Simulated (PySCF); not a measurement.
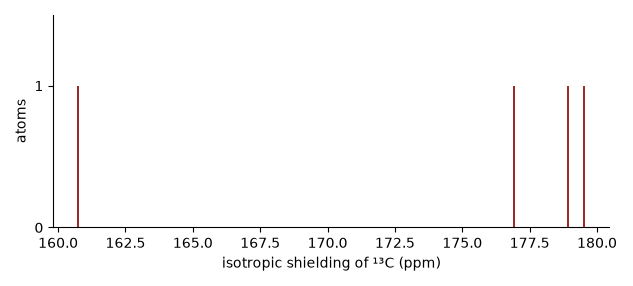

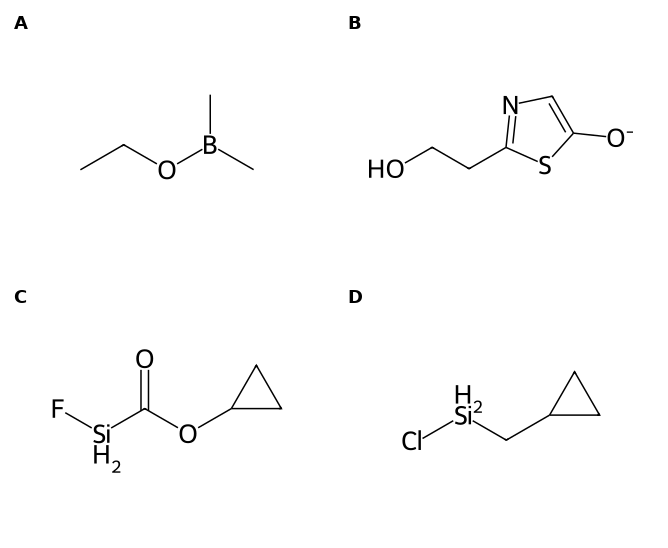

The sticks are computed shieldings of one of the molecules, for one fixed geometry (GFN2-xTB) with near-equal lines merged to their mean. Low shielding means a high chemical shift. Method: GIAO PBE0/pcSseg-1 NMR shielding, non-relativistic, gas phase (PySCF 2.14.0).

Which molecule gives this pattern?

D, `Cl[SiH2]CC1CC1`. Its 4 C atoms give lines at 160.8, 176.9, 178.9, 179.5 ppm.

The geometry is semi-empirical. Around Si such bond lengths and angles can be off by a tenth of an ångström or more and by several degrees, and values that hang on the shape move with them.

Run times: 4 timed runs behind this (PBE0/pcSseg-1 NMR shielding; inputs of 15 to 17 atoms) took 18 to 34 s of wall time each, on one thread of Arm Neoverse V1 or Arm Neoverse V2. The hosts were shared with other jobs.
